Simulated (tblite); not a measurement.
## Run report: C5H6AlFO3, geometry relaxation

- system: C5H6AlFO3
- method: GFN2-xTB geometry optimisation, gas phase (tblite 0.8.0)

It belongs to a series of runs on one base structure; here: O inserted into a C-C bond.

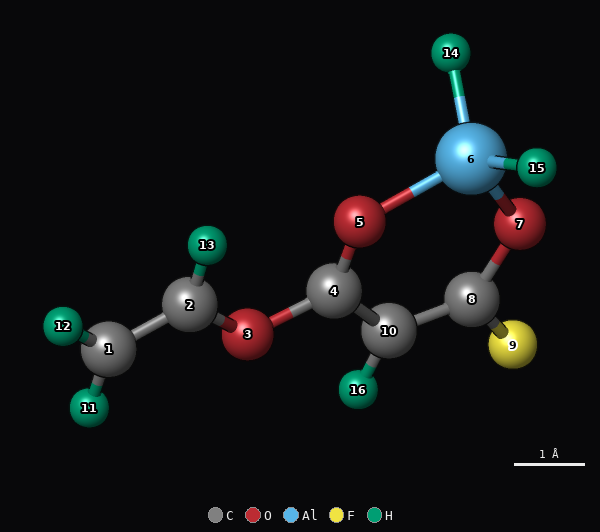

**Figure 1.** The starting structure (ball-and-stick view, seen at a tilt; atoms are numbered from 1 in the order of the input). Sticks mark near contacts.

Key numbers

| quantity | value |
| --- | --- |
| outcome | converged |
| total energy | −866.9573 eV |
| hardware | 1 CPU thread, shared host |
| peak memory | 0.18 GiB |

Input file
```
{"job": {"kind": "relax", "xc": "GFN2-xTB", "basis": "xTB"}, "charge": 0, "multiplicity": 1}
C      3.475500    -0.426300     0.875800
C      2.297900     0.096800     0.495200
O      1.184800    -0.731400     0.419400
C     -0.085900    -0.251900     0.023600
O     -0.234500     0.968500    -0.246700
Al    -1.843500     1.714900    -0.776200
O     -2.945300     0.252600    -0.729100
C     -2.462600    -1.007800    -0.353100
F     -3.343300    -2.047500    -0.345200
C     -1.194300    -1.260700    -0.010400
H      3.548200    -1.478400     1.110500
H      4.340100     0.203700     0.949100
H      2.236400     1.150500     0.284000
H     -2.310000     2.807900     0.285700
H     -1.735500     2.294000    -2.259100
H     -0.935500    -2.276000     0.265100
```

The first line tells a small driver script what to run in tblite; the rest is the geometry in Å.

Launch command:
```bash
OMP_NUM_THREADS=1 python <driver script> task.json out
```

The program's output
```
step      E/eV     max force
  0    -865.83803    4.697
  1    -866.41229    2.470
  2    -866.56329    2.110
  3    -866.68286    1.254
  4    -866.76265    0.968
  5    -866.82020    0.778
  6    -866.86169    0.452
  7    -866.87755    0.511
  8    -866.89295    0.389
  9    -866.90408    0.318
 10    -866.91563    0.329
 11    -866.92449    0.243
 12    -866.93028    0.211
 13    -866.93355    0.191
 14    -866.93580    0.120
 15    -866.93781    0.119
 16    -866.93957    0.091
 17    -866.94077    0.082
 18    -866.94155    0.082
 19    -866.94230    0.087
 20    -866.94332    0.088
 21    -866.94470    0.113
 22    -866.94632    0.127
 23    -866.94782    0.112
 24    -866.94896    0.084
 25    -866.94980    0.085
 26    -866.95052    0.073
 27    -866.95124    0.065
 28    -866.95199    0.080
 29    -866.95275    0.089
 30    -866.95349    0.074
 31    -866.95417    0.079
 32    -866.95475    0.060
 33    -866.95518    0.045
 34    -866.95551    0.056
 35    -866.95580    0.049
 36    -866.95611    0.060
 37    -866.95644    0.052
 38    -866.95673    0.039
 39    -866.95692    0.028
 40    -866.95701    0.021
 41    -866.95708    0.023
 42    -866.95714    0.024
 43    -866.95719    0.022
 44    -866.95722    0.017
 45    -866.95725    0.013
 46    -866.95727    0.014
 47    -866.95730    0.012
 48    -866.95731    0.008
```

Trajectory as extended XYZ (Å, eV, eV/Å), 7 of the 49 frames kept, from step=0 to step=48
```
16
Properties=species:S:1:pos:R:3:forces:R:3 step=0 energy=-865.83803
C     3.4755   -0.4263    0.8758   -1.2480   0.0980  -0.3040
C     2.2979    0.0968    0.4952    0.7560  -0.7730   0.4380
O     1.1848   -0.7314    0.4194   -2.4700   1.1050  -0.8770
C    -0.0859   -0.2519    0.0236    0.6420  -1.3070   0.6040
O    -0.2345    0.9685   -0.2467   -0.2210  -0.9990   0.0750
Al   -1.8435    1.7149   -0.7762   -1.1920   1.1750  -0.5100
O    -2.9453    0.2526   -0.7291    2.1020  -3.9860   1.3240
C    -2.4626   -1.0078   -0.3531   -2.2820   3.5380  -1.3140
F    -3.3433   -2.0475   -0.3452    0.7100   1.4590  -0.1110
C    -1.1943   -1.2607   -0.0104    2.9330   0.4650   0.5330
H     3.5482   -1.4784    1.1105    0.1170   0.1910  -0.0320
H     4.3401    0.2037    0.9491    0.0160  -0.0780   0.0100
H     2.2364    1.1505    0.2840   -0.5480   0.0500  -0.1800
H    -2.3100    2.8079    0.2857    0.3400  -0.5820  -0.0390
H    -1.7355    2.2940   -2.2591    0.2510  -0.5090   0.4070
H    -0.9355   -2.2760    0.2651    0.0950   0.1530  -0.0250
16
Properties=species:S:1:pos:R:3:forces:R:3 step=8 energy=-866.89295
C     3.4014   -0.4390    0.8645   -0.0930   0.0740  -0.0410
C     2.2430    0.0847    0.4951   -0.0690   0.0260  -0.0330
O     1.1122   -0.7025    0.3950    0.0220  -0.0730   0.0300
C    -0.0885   -0.2778    0.0365   -0.0770  -0.0100  -0.0080
O    -0.3470    0.9270   -0.2705    0.3730  -0.0600   0.0910
Al   -1.8766    1.7825   -0.7964    0.1240   0.2250  -0.0160
O    -2.7863    0.2252   -0.6870    0.0010  -0.1360   0.0280
C    -2.3567   -0.9040   -0.3531    0.0740  -0.2340   0.0700
F    -3.2649   -1.8991   -0.3557   -0.1060   0.1420  -0.0530
C    -1.0870   -1.2732    0.0167   -0.0280  -0.0800   0.0040
H     3.5382   -1.4773    1.1039   -0.1800  -0.0570  -0.0280
H     4.2748    0.1796    0.9380    0.0000   0.0960  -0.0160
H     2.1229    1.1320    0.2558   -0.1200   0.0340  -0.0310
H    -2.3006    2.7385    0.3279   -0.0120  -0.0630   0.0940
H    -1.7135    2.2122   -2.2615    0.0270  -0.0970  -0.0570
H    -0.8790   -2.2998    0.2793    0.0630   0.2150  -0.0350
16
Properties=species:S:1:pos:R:3:forces:R:3 step=16 energy=-866.93957
C     3.3719   -0.4165    0.8520   -0.0010   0.0090   0.0050
C     2.2103    0.0929    0.4862    0.0070   0.0390  -0.0130
O     1.1108   -0.7315    0.4035   -0.0120   0.0140   0.0020
C    -0.0797   -0.2886    0.0418   -0.0710  -0.0260  -0.0280
O    -0.2869    0.9270   -0.2589    0.0450  -0.0620   0.0300
Al   -1.8199    1.7899   -0.7845   -0.0120   0.0480  -0.0120
O    -2.7391    0.2354   -0.6773   -0.0300   0.0090  -0.0100
C    -2.3469   -0.9080   -0.3502    0.0040  -0.0210   0.0150
F    -3.2928   -1.8636   -0.3684    0.0610   0.0250   0.0060
C    -1.0791   -1.2783    0.0184   -0.0520  -0.0640   0.0020
H     3.4646   -1.4608    1.0842    0.0210  -0.0590   0.0170
H     4.2474    0.1959    0.9285    0.0390   0.0550  -0.0060
H     2.0489    1.1313    0.2385   -0.0620   0.0620  -0.0240
H    -2.2924    2.7051    0.3614    0.0630  -0.0260  -0.0040
H    -1.6931    2.1683   -2.2723    0.0540  -0.0160   0.0370
H    -0.8315   -2.2896    0.2857   -0.0530   0.0130  -0.0160
16
Properties=species:S:1:pos:R:3:forces:R:3 step=24 energy=-866.94896
C     3.3629   -0.3860    0.8452    0.0130   0.0230  -0.0120
C     2.1958    0.1114    0.4784   -0.0270  -0.0440   0.0130
O     1.1144   -0.7426    0.4074   -0.0580  -0.0170  -0.0110
C    -0.0800   -0.3131    0.0457   -0.0820  -0.0100  -0.0160
O    -0.2841    0.9030   -0.2521    0.0080  -0.0290   0.0070
Al   -1.7943    1.7820   -0.7773    0.0030  -0.0040   0.0030
O    -2.7454    0.2394   -0.6778    0.0210   0.0070   0.0050
C    -2.3540   -0.9048   -0.3512    0.0060  -0.0290  -0.0010
F    -3.2999   -1.8607   -0.3701    0.0120   0.0410  -0.0030
C    -1.0905   -1.2915    0.0168   -0.0400  -0.0450   0.0070
H     3.4600   -1.4318    1.0790    0.0070   0.0080   0.0010
H     4.2397    0.2250    0.9179    0.0170   0.0800  -0.0080
H     1.9936    1.1441    0.2243    0.0550  -0.0390   0.0150
H    -2.2254    2.6926    0.3834    0.0130   0.0200   0.0010
H    -1.6226    2.1538   -2.2586    0.0140   0.0170  -0.0020
H    -0.8780   -2.3119    0.2776    0.0380   0.0220   0.0020
16
Properties=species:S:1:pos:R:3:forces:R:3 step=32 energy=-866.95475
C     3.3591   -0.3630    0.8387    0.0000   0.0000   0.0010
C     2.1776    0.1011    0.4769   -0.0120  -0.0100   0.0010
O     1.1043   -0.7646    0.4110   -0.0190  -0.0010  -0.0100
C    -0.0921   -0.3373    0.0480   -0.0250   0.0020   0.0020
O    -0.2899    0.8784   -0.2478    0.0410  -0.0050   0.0090
Al   -1.7766    1.7824   -0.7728    0.0190  -0.0550   0.0160
O    -2.7400    0.2427   -0.6769    0.0040  -0.0090   0.0070
C    -2.3657   -0.9093   -0.3526    0.0240  -0.0160  -0.0020
F    -3.3269   -1.8494   -0.3782    0.0310   0.0320   0.0030
C    -1.1071   -1.3121    0.0172   -0.0060  -0.0020   0.0000
H     3.4874   -1.4030    1.0797    0.0450  -0.0020   0.0100
H     4.2117    0.2850    0.8997    0.0090   0.0030   0.0010
H     1.9745    1.1322    0.2208   -0.0430  -0.0200  -0.0070
H    -2.1694    2.6995    0.3943   -0.0240   0.0290   0.0050
H    -1.5656    2.1584   -2.2463   -0.0170   0.0230  -0.0250
H    -0.8888   -2.3321    0.2768   -0.0280   0.0310  -0.0110
16
Properties=species:S:1:pos:R:3:forces:R:3 step=40 energy=-866.95701
C     3.3604   -0.3547    0.8375    0.0100  -0.0010   0.0030
C     2.1692    0.0863    0.4780    0.0120   0.0030  -0.0030
O     1.1005   -0.7844    0.4130    0.0100   0.0040   0.0020
C    -0.0931   -0.3477    0.0503    0.0000  -0.0140   0.0040
O    -0.2808    0.8706   -0.2432   -0.0070  -0.0200   0.0020
Al   -1.7653    1.7821   -0.7698    0.0110  -0.0090   0.0040
O    -2.7354    0.2474   -0.6760   -0.0030   0.0010  -0.0020
C    -2.3677   -0.9073   -0.3542    0.0030   0.0030   0.0030
F    -3.3322   -1.8425   -0.3812    0.0010   0.0180  -0.0050
C    -1.1124   -1.3164    0.0169   -0.0030  -0.0030  -0.0010
H     3.5229   -1.3885    1.0849   -0.0070  -0.0080   0.0010
H     4.1990    0.3123    0.8916   -0.0010   0.0160  -0.0030
H     1.9477    1.1126    0.2180    0.0060   0.0000   0.0030
H    -2.1602    2.7089    0.3904   -0.0130   0.0030   0.0100
H    -1.5581    2.1679   -2.2426   -0.0080  -0.0030  -0.0150
H    -0.9021   -2.3376    0.2752   -0.0100   0.0080  -0.0040
16
Properties=species:S:1:pos:R:3:forces:R:3 step=48 energy=-866.95731
C     3.3628   -0.3529    0.8377    0.0020   0.0000   0.0010
C     2.1704    0.0848    0.4781    0.0030   0.0010   0.0000
O     1.1029   -0.7881    0.4137    0.0010   0.0060   0.0000
C    -0.0917   -0.3526    0.0518   -0.0020   0.0000  -0.0020
O    -0.2796    0.8661   -0.2419   -0.0010  -0.0030   0.0010
Al   -1.7608    1.7827   -0.7689    0.0000  -0.0020   0.0000
O    -2.7340    0.2506   -0.6761    0.0080   0.0000   0.0000
C    -2.3676   -0.9041   -0.3548   -0.0030  -0.0030   0.0050
F    -3.3344   -1.8365   -0.3833   -0.0020   0.0000  -0.0020
C    -1.1136   -1.3181    0.0172   -0.0030   0.0010  -0.0030
H     3.5273   -1.3863    1.0857    0.0020   0.0020  -0.0010
H     4.1981    0.3188    0.8903    0.0000  -0.0010   0.0010
H     1.9477    1.1110    0.2184   -0.0010  -0.0040   0.0000
H    -2.1641    2.7080    0.3910    0.0000  -0.0020   0.0010
H    -1.5616    2.1663   -2.2445    0.0000  -0.0030   0.0010
H    -0.9093   -2.3408    0.2743   -0.0020   0.0080  -0.0020
```

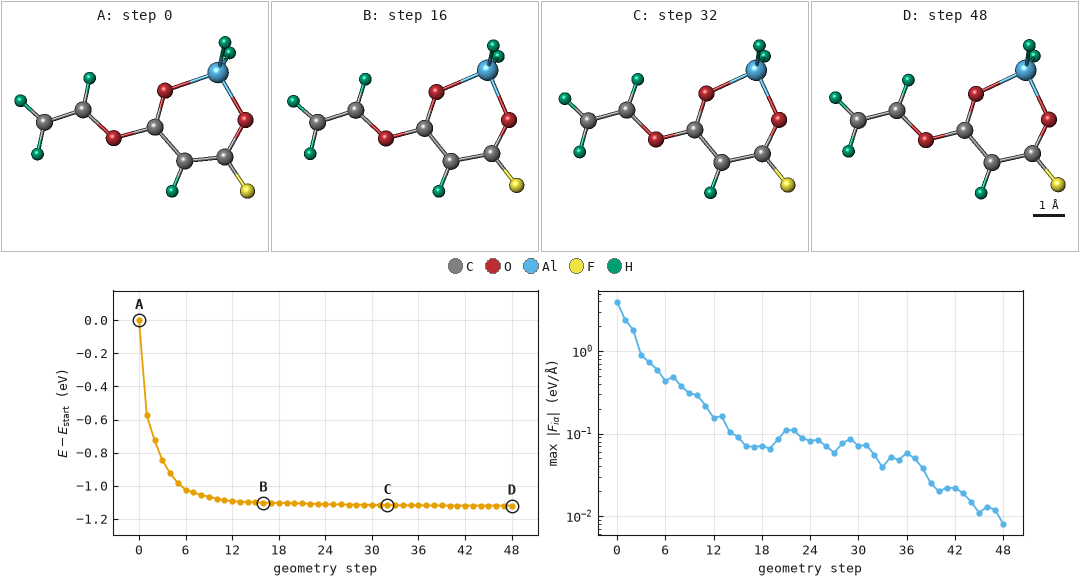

**Figure 2.** Frames of the relaxation (ball-and-stick view, seen at a tilt) above the curves, on which the letters mark them (steps are counted from 0).

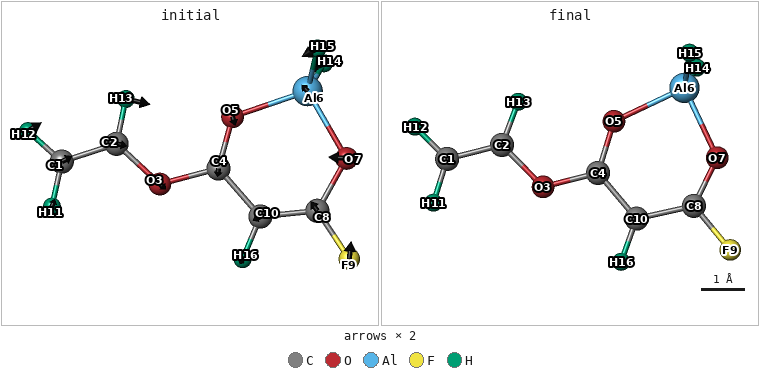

**Figure 3.** Before (left) and after (right) the relaxation, at one scale (ball-and-stick view, seen at a tilt). The black arrows give the displacements, magnified 2 times. The atom that moves furthest after the best rigid fit is H13 (0.30 Å). Largest moves by element: H 0.30 Å, O 0.22 Å, F 0.21 Å, C 0.14 Å, Al 0.11 Å. Among the contacts that change: O7–C8 1.401 → 1.253 Å, C4–C10 1.499 → 1.406 Å, O3–C4 1.415 → 1.322 Å, Al6–H15 1.596 → 1.538 Å. Among the angles that change: H14–Al6–H15 113.0° → 127.4°, O5–Al6–O7 101.2° → 89.8°, C4–O5–Al6 123.7° → 132.2°. The energy falls by 1.119 eV in 48 geometry steps. The largest force component goes from 4 to 0.008 eV/Å. (Atoms are counted from 1 in the order of the input.)

The GFN2-xTB geometry optimisation behind this (16 atoms in its input) needed 0.33 s of wall time on one thread of Arm Neoverse V2. The machine was shared, so the time is rough.
